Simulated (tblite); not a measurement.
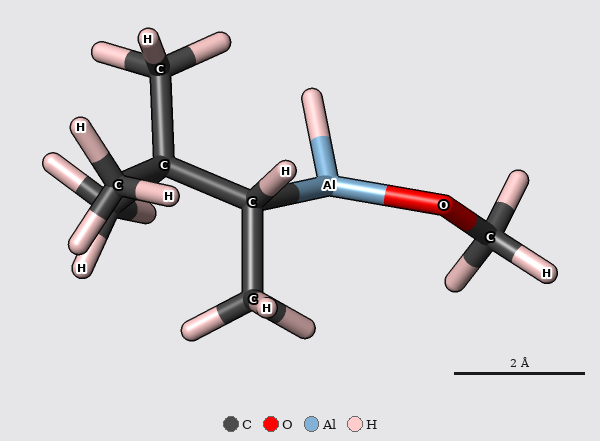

Figure 1. The input geometry (stick view, seen at a tilt). Sticks mark near contacts. Bond lengths as drawn: Al–C 1.99 Å, Al–H 1.62 Å, Al–O 1.84 Å, C–C 1.49 to 1.52 Å, C–H 1.09 to 1.13 Å and C–O 1.38 Å.

# Geometry relaxation of C$_{7}$H$_{17}$AlO (part 1 of 4)

System: C$_{7}$H$_{17}$AlO.
Method: GFN2-xTB geometry optimisation, gas phase (tblite 0.8.0).

It belongs to a series of runs on one base structure; here: H on C replaced by tBu.

## Log
```
step      E/eV     max force
  0    -782.86917    3.372
  1    -783.40100    2.193
  2    -783.71361    1.723
  3    -783.89130    1.726
  4    -784.17091    1.071
  5    -784.23937    0.907
  6    -784.30836    0.657
  7    -784.35597    0.634
  8    -784.40893    0.730
  9    -784.44333    0.627
 10    -784.48745    0.585
 11    -784.53752    0.581
 12    -784.58730    0.804
 13    -784.63466    0.873
 14    -784.68117    0.597
 15    -784.71486    0.344
 16    -784.74127    0.446
 17    -784.76435    0.508
 18    -784.78661    0.465
 19    -784.81337    0.436
 20    -784.83936    0.406
 21    -784.85950    0.307
 22    -784.87590    0.325
 23    -784.88833    0.224
 24    -784.89873    0.238
 25    -784.90828    0.342
 26    -784.91615    0.414
 27    -784.92433    0.295
 28    -784.93595    0.192
 29    -784.94221    0.222
 30    -784.95280    0.257
 31    -784.96169    0.218
 32    -784.97140    0.239
 33    -784.98028    0.266
 34    -784.99002    0.250
 35    -785.00004    0.268
 36    -785.01081    0.218
 37    -785.02257    0.292
 38    -785.03469    0.289
 39    -785.04565    0.273
 40    -785.05354    0.172
 41    -785.05886    0.183
 42    -785.06337    0.238
 43    -785.06985    0.199
 44    -785.07676    0.146
 45    -785.08061    0.122
 46    -785.08319    0.106
 47    -785.08561    0.104
 48    -785.08758    0.078
 49    -785.08910    0.086
 50    -785.09030    0.078
 51    -785.09147    0.082
 52    -785.09283    0.082
 53    -785.09444    0.091
 54    -785.09587    0.087
 55    -785.09670    0.049
 56    -785.09709    0.031
 57    -785.09737    0.032
 58    -785.09770    0.049
 59    -785.09807    0.047
 60    -785.09838    0.031
 61    -785.09863    0.030
 62    -785.09885    0.029
 63    -785.09908    0.034
 64    -785.09932    0.028
 65    -785.09952    0.030
 66    -785.09970    0.030
 67    -785.09990    0.030
 68    -785.10009    0.030
 69    -785.10024    0.022
 70    -785.10037    0.022
 71    -785.10051    0.022
 72    -785.10068    0.026
 73    -785.10086    0.028
 74    -785.10103    0.025
 75    -785.10121    0.028
 76    -785.10139    0.026
 77    -785.10155    0.025
 78    -785.10165    0.019
 79    -785.10173    0.019
 80    -785.10181    0.018
 81    -785.10190    0.018
 82    -785.10198    0.016
 83    -785.10204    0.016
 84    -785.10210    0.017
 85    -785.10218    0.023
 86    -785.10231    0.028
 87    -785.10248    0.027
 88    -785.10264    0.027
 89    -785.10276    0.024
 90    -785.10287    0.021
 91    -785.10297    0.019
 92    -785.10306    0.014
 93    -785.10312    0.015
 94    -785.10317    0.014
 95    -785.10322    0.015
 96    -785.10327    0.012
 97    -785.10331    0.013
 98    -785.10335    0.014
 99    -785.10340    0.016
100    -785.10345    0.018
101    -785.10351    0.018
102    -785.10354    0.014
103    -785.10358    0.012
104    -785.10361    0.012
105    -785.10363    0.009
```

## Trajectory as extended XYZ (Å, eV, eV/Å), 32 of the 106 frames kept, from step=0 to step=105
```
26
Properties=species:S:1:pos:R:3:forces:R:3 step=0 energy=-782.86917
C     4.2117    0.5172   -0.4117    2.1050   0.3150   0.9730
O     3.1226    0.6585    0.4177   -3.1110  -0.5540  -1.1770
Al    1.5048    0.6056   -0.4560    1.0930   1.9730   1.4870
C     0.0240   -0.1478    0.6390    1.0010   0.3240   0.0060
C     0.3339   -1.6306    0.7997    0.3320  -0.7320   0.1990
C    -1.3501    0.1172    0.1331   -1.1290  -0.8400   0.1190
C    -2.3072   -0.5453    1.1161   -0.3630  -0.0290   1.9110
C    -1.6338   -0.5247   -1.1926   -1.4060  -0.8050  -0.8880
C    -1.7337    1.5506    0.0339   -0.8890   1.9680   0.0550
H     4.0801   -0.1778   -1.2357   -0.0740   0.1660  -0.4700
H     4.5337    1.5295   -0.7006    0.0610  -0.3940  -0.5710
H     5.0502    0.1096    0.2119   -0.2730   0.0820  -0.3180
H     1.1589    1.9681   -1.2645    0.3920  -0.7750  -0.1320
H     0.1265    0.3035    1.6507   -0.0250   0.0820  -0.5070
H     1.3729   -1.7955    0.4481   -0.2140  -0.2990   0.4230
H    -0.3170   -2.2712    0.1775    0.3530   0.2780   0.5590
H     0.2690   -1.8785    1.8723    0.0180  -0.4750  -0.6300
H    -2.5966   -1.5530    0.7853   -0.2560   0.5650   0.4100
H    -3.1732    0.1234    1.3562    0.3890  -1.0650  -0.4450
H    -1.7528   -0.6492    2.0846   -0.7510  -0.0930  -0.5620
H    -2.5840   -0.0626   -1.5730    0.8700  -0.5740  -0.0500
H    -0.8368   -0.3658   -1.9182    0.0430  -0.1370  -0.0350
H    -1.8955   -1.6047   -1.0428    0.6700   0.7830  -0.6360
H    -2.3108    1.8186    0.9469    0.5950   0.3230  -0.5560
H    -0.8646    2.2269   -0.0411   -0.4650  -0.2910  -0.1490
H    -2.4530    1.7006   -0.8308    1.0330   0.2010   0.9830
26
Properties=species:S:1:pos:R:3:forces:R:3 step=3 energy=-783.89130
C     4.2569    0.5214   -0.3816   -0.4350  -0.1450  -0.2740
O     3.0156    0.6213    0.3238    1.2210  -0.2930  -0.4990
Al    1.5304    0.7341   -0.3677   -1.4120   0.9170   0.3790
C     0.0523   -0.1418    0.6202   -0.3980  -0.0940  -0.1870
C     0.3543   -1.6463    0.8061    0.0620   0.3200  -0.0400
C    -1.3962    0.0975    0.1415    0.3030   0.1410   0.0230
C    -2.3214   -0.5536    1.1739    0.1410   0.0260  -0.3730
C    -1.6682   -0.5435   -1.2209    0.3190   0.2740   0.3350
C    -1.7541    1.5961    0.0442    0.3450  -0.6750   0.2230
H     4.0895   -0.1485   -1.2424    0.3770   0.2920   0.0830
H     4.5413    1.5128   -0.7317    0.1190  -0.0630  -0.0690
H     5.0531    0.1047    0.2218    0.0240  -0.0640   0.4370
H     1.1874    1.9213   -1.2772    0.2600  -0.0600  -0.3690
H     0.1258    0.3121    1.6261   -0.0160   0.0740  -0.1500
H     1.3719   -1.8213    0.4729    0.3090  -0.3190   0.1310
H    -0.3021   -2.2618    0.2055   -0.0170  -0.0940   0.0190
H     0.2691   -1.9151    1.8488   -0.0200  -0.3380   0.1350
H    -2.6180   -1.5258    0.8167   -0.3090  -0.2860   0.2270
H    -3.1759    0.0722    1.3395   -0.6030  -0.0400   0.1060
H    -1.7818   -0.6592    2.0908   -0.0040  -0.1200   0.6530
H    -2.5639   -0.0872   -1.5952   -0.3920  -0.0260  -0.5100
H    -0.8433   -0.3764   -1.9141   -0.0130  -0.0170   0.0200
H    -1.8622   -1.5913   -1.0840    0.1420  -0.4670  -0.3360
H    -2.2895    1.8543    0.9371   -0.0750   0.5330   0.3840
H    -0.8803    2.2208   -0.0524    0.2280   0.1260  -0.0980
H    -2.4116    1.7258   -0.7959   -0.1560   0.3990  -0.2520
26
Properties=species:S:1:pos:R:3:forces:R:3 step=7 energy=-784.35597
C     4.2809    0.5088   -0.4032   -0.1010  -0.0190  -0.0560
O     3.0064    0.5773    0.1888   -0.0590   0.2300  -0.1980
Al    1.4331    0.9276   -0.2207    0.2760   0.1050  -0.5610
C     0.0241   -0.1563    0.6123    0.1390   0.0050   0.1440
C     0.3789   -1.6460    0.8122   -0.0380  -0.1840   0.0480
C    -1.4154    0.0861    0.1539   -0.4240  -0.1050   0.0410
C    -2.3435   -0.5658    1.1983   -0.2930  -0.1260   0.0960
C    -1.6772   -0.5442   -1.2231   -0.0130  -0.0580  -0.1280
C    -1.7417    1.5917    0.0720   -0.0050   0.1820  -0.0370
H     4.1763   -0.1274   -1.2777    0.3840  -0.2030  -0.1250
H     4.5770    1.4982   -0.7519    0.1700   0.0220   0.1120
H     5.0335    0.1042    0.2828   -0.1990   0.0520   0.0190
H     1.2366    1.9252   -1.3791    0.0070   0.1110   0.0520
H     0.1132    0.3272    1.6032   -0.1990  -0.0820   0.3360
H     1.4061   -1.8750    0.5118   -0.1130   0.1350   0.0430
H    -0.2862   -2.2661    0.2190    0.1110  -0.0220  -0.1110
H     0.2668   -1.9735    1.8457   -0.0160   0.0880   0.0320
H    -2.6673   -1.5540    0.8750    0.0920  -0.0180   0.0940
H    -3.2477    0.0244    1.3446    0.0330  -0.0450   0.0370
H    -1.8290   -0.6736    2.1587   -0.2710   0.1060  -0.1920
H    -2.5812   -0.1242   -1.6709    0.1150  -0.1300   0.0780
H    -0.8429   -0.3710   -1.9051    0.0120   0.1850   0.0980
H    -1.8142   -1.6243   -1.1590    0.0200   0.0920   0.0290
H    -2.2620    1.9443    0.9671    0.2250  -0.0760  -0.0820
H    -0.8525    2.2161   -0.0671    0.1170  -0.2240   0.0630
H    -2.3932    1.7929   -0.7817    0.0310  -0.0230   0.1670
26
Properties=species:S:1:pos:R:3:forces:R:3 step=10 energy=-784.48745
C     4.2899    0.5008   -0.4373    0.0930   0.0660   0.1010
O     3.0047    0.6110    0.1228   -0.0940  -0.0050  -0.5770
Al    1.4255    0.9657   -0.2553   -0.1890  -0.1370  -0.3980
C     0.0097   -0.1603    0.6457   -0.0570   0.1810  -0.0990
C     0.3755   -1.6624    0.8214   -0.0580   0.3180  -0.0140
C    -1.4545    0.0716    0.1649    0.2630   0.0480   0.0260
C    -2.3938   -0.5834    1.2042    0.1080   0.1100  -0.1320
C    -1.6776   -0.5500   -1.2291    0.0680   0.0900   0.1880
C    -1.7320    1.5974    0.0752    0.0660  -0.3060   0.0890
H     4.2820   -0.1657   -1.3169    0.0150   0.2590   0.3350
H     4.6233    1.4981   -0.7318    0.1250  -0.1130  -0.1520
H     4.9832    0.1155    0.3104    0.0500  -0.1400   0.0770
H     1.2455    1.9861   -1.4341   -0.0420  -0.0990   0.2810
H     0.0717    0.3124    1.6530   -0.1420  -0.2070  -0.0100
H     1.4073   -1.8677    0.5288   -0.0310   0.1260   0.0550
H    -0.2656   -2.2770    0.1947    0.0790   0.0080   0.0690
H     0.2614   -1.9733    1.8583   -0.0750  -0.0880  -0.0490
H    -2.6718   -1.5905    0.9051   -0.0910   0.0600  -0.0040
H    -3.2848    0.0143    1.3593   -0.2130  -0.0890  -0.1360
H    -1.8878   -0.6580    2.1605   -0.0220   0.0300   0.1270
H    -2.5795   -0.1549   -1.6880   -0.0620   0.0290   0.0250
H    -0.8340   -0.3295   -1.8861   -0.0080   0.0720   0.0970
H    -1.7976   -1.6291   -1.1755    0.1010  -0.0140   0.0150
H    -2.2174    1.9633    0.9758    0.0760  -0.0140   0.1170
H    -0.8092    2.1749   -0.0600   -0.0010  -0.2090  -0.0560
H    -2.3951    1.8134   -0.7599    0.0430   0.0230   0.0250
26
Properties=species:S:1:pos:R:3:forces:R:3 step=14 energy=-784.68117
C     4.3307    0.5071   -0.4525    0.0590   0.0200  -0.0320
O     2.9721    0.6548   -0.1517    0.0880  -0.0910  -0.1790
Al    1.3676    0.9778   -0.3831   -0.0880  -0.4660   0.3620
C    -0.0191   -0.1369    0.6769   -0.0670  -0.2930   0.0300
C     0.3643   -1.6284    0.8324    0.1220  -0.2420  -0.0070
C    -1.4768    0.0539    0.1899   -0.2230  -0.0240   0.0290
C    -2.4510   -0.5887    1.2059   -0.0240  -0.0410   0.1620
C    -1.6704   -0.5444   -1.2089   -0.0210  -0.0240  -0.0780
C    -1.7100    1.5658    0.1035   -0.0200   0.2650   0.0220
H     4.4477   -0.1642   -1.3002    0.0050  -0.1590  -0.1260
H     4.7370    1.4749   -0.7418    0.1480   0.0810   0.0860
H     4.9097    0.0987    0.3808   -0.2060   0.0850   0.1490
H     1.2390    2.0575   -1.4544   -0.3150   0.1140  -0.0650
H    -0.0227    0.2471    1.7162    0.1620   0.2280  -0.1750
H     1.4053   -1.8149    0.5741    0.1860   0.1820   0.0340
H    -0.2131   -2.2795    0.1805   -0.0850   0.1370  -0.0330
H     0.2292   -1.9910    1.8535   -0.0890   0.0920  -0.0620
H    -2.7003   -1.6176    0.9486    0.0410   0.0980  -0.1240
H    -3.3852   -0.0352    1.3279    0.1250  -0.0240  -0.3140
H    -1.9903   -0.6229    2.1912    0.0090   0.0650   0.0380
H    -2.5821   -0.1955   -1.6961    0.0220   0.0980   0.1950
H    -0.8230   -0.2481   -1.8309    0.0260  -0.0110  -0.0400
H    -1.7342   -1.6312   -1.1969    0.1470   0.0350   0.0760
H    -2.1212    1.9830    1.0189    0.0190  -0.1080   0.1310
H    -0.7458    2.0553   -0.0687    0.0040   0.0860  -0.1060
H    -2.3782    1.8454   -0.7092   -0.0250  -0.1040   0.0290
26
Properties=species:S:1:pos:R:3:forces:R:3 step=17 energy=-784.76435
C     4.3501    0.5111   -0.4607   -0.0650  -0.0960  -0.1220
O     2.9720    0.6583   -0.2576    0.0100  -0.0510   0.0120
Al    1.3415    0.9070   -0.4020    0.1970   0.3130  -0.1550
C    -0.0389   -0.1575    0.6855    0.0770   0.0590  -0.0590
C     0.3710   -1.6335    0.8331   -0.0130  -0.0480   0.0280
C    -1.4898    0.0512    0.1999    0.0400  -0.0120   0.0200
C    -2.4618   -0.5887    1.2130   -0.0420  -0.0170  -0.0850
C    -1.6661   -0.5400   -1.2019    0.0140   0.0340   0.0370
C    -1.7035    1.5705    0.1165    0.0220  -0.0820   0.0310
H     4.4905   -0.1760   -1.2958    0.1850  -0.0820  -0.0490
H     4.7888    1.4753   -0.7356   -0.0020  -0.0740   0.1450
H     4.8650    0.1014    0.4183   -0.2330   0.1480  -0.0240
H     1.1873    2.0816   -1.4457   -0.2600  -0.3410   0.2720
H    -0.0294    0.2513    1.7113    0.1570   0.1740  -0.0440
H     1.4261   -1.7699    0.5902    0.0230  -0.0120   0.0690
H    -0.2079   -2.2654    0.1707    0.0460  -0.0740  -0.1240
H     0.2068   -1.9858    1.8467    0.0130  -0.1110   0.1030
H    -2.7020   -1.6130    0.9394    0.0920  -0.0490   0.0000
H    -3.4034   -0.0474    1.2745    0.0130   0.0680  -0.0930
H    -2.0140   -0.6025    2.2065   -0.1190   0.0490  -0.0540
H    -2.5843   -0.1893   -1.6681   -0.0220  -0.0040   0.0380
H    -0.8177   -0.2248   -1.8182   -0.0570   0.0020  -0.0200
H    -1.6986   -1.6274   -1.1867    0.0400   0.0340  -0.0040
H    -2.0926    1.9688    1.0509    0.0500   0.0150  -0.0140
H    -0.7303    2.0295   -0.0857   -0.1000   0.1540  -0.0220
H    -2.3799    1.8377   -0.6927   -0.0660   0.0050   0.1150
26
Properties=species:S:1:pos:R:3:forces:R:3 step=20 energy=-784.83936
C     4.3613    0.4991   -0.4878   -0.0580  -0.0200   0.0660
O     2.9735    0.6506   -0.3684    0.0690   0.0240  -0.0680
Al    1.3409    0.8950   -0.4282   -0.0650  -0.1030   0.0720
C    -0.0404   -0.1692    0.6854    0.1970   0.1960  -0.0030
C     0.3775   -1.6469    0.8400   -0.0690   0.2600   0.0350
C    -1.4956    0.0459    0.2129    0.3950   0.0790  -0.0480
C    -2.4812   -0.5916    1.2086    0.0910   0.0920  -0.2090
C    -1.6620   -0.5320   -1.1919    0.0330   0.0240   0.0410
C    -1.6947    1.5677    0.1352   -0.0060  -0.0930   0.0070
H     4.5711   -0.2027   -1.3034    0.1100   0.0730   0.1670
H     4.8394    1.4617   -0.7062   -0.1520  -0.1010  -0.0500
H     4.7781    0.1280    0.4535   -0.0160  -0.1090  -0.0810
H     1.0921    2.0523   -1.4029   -0.1410   0.0180  -0.0570
H    -0.0069    0.2867    1.6953    0.1160  -0.0650  -0.0450
H     1.4490   -1.7335    0.6224   -0.1910  -0.1950   0.1060
H    -0.1890   -2.2628    0.1431    0.2720  -0.0470   0.0730
H     0.1876   -2.0028    1.8528    0.0480  -0.1090  -0.0870
H    -2.6899   -1.6199    0.9344    0.0410  -0.1190   0.0640
H    -3.4221   -0.0514    1.2051   -0.1030   0.0290   0.0240
H    -2.0637   -0.5739    2.2142   -0.1380   0.0330  -0.0400
H    -2.5903   -0.1880   -1.6381   -0.0620  -0.0840  -0.0610
H    -0.8224   -0.1999   -1.8100   -0.0600   0.0750  -0.0310
H    -1.6546   -1.6186   -1.1824   -0.0880  -0.0070  -0.0370
H    -2.0530    1.9628    1.0817    0.0370   0.0550   0.0050
H    -0.7325    2.0314   -0.1062   -0.1210   0.0670   0.0570
H    -2.3933    1.8343   -0.6533   -0.1380   0.0280   0.1000
```

The GFN2-xTB geometry optimisation behind this (26 atoms in its input) took 1.3 s of wall time on one thread of Intel Xeon 6975P-C, with a peak memory of 0.18 GiB. The host was shared with other jobs, which can slow a run.
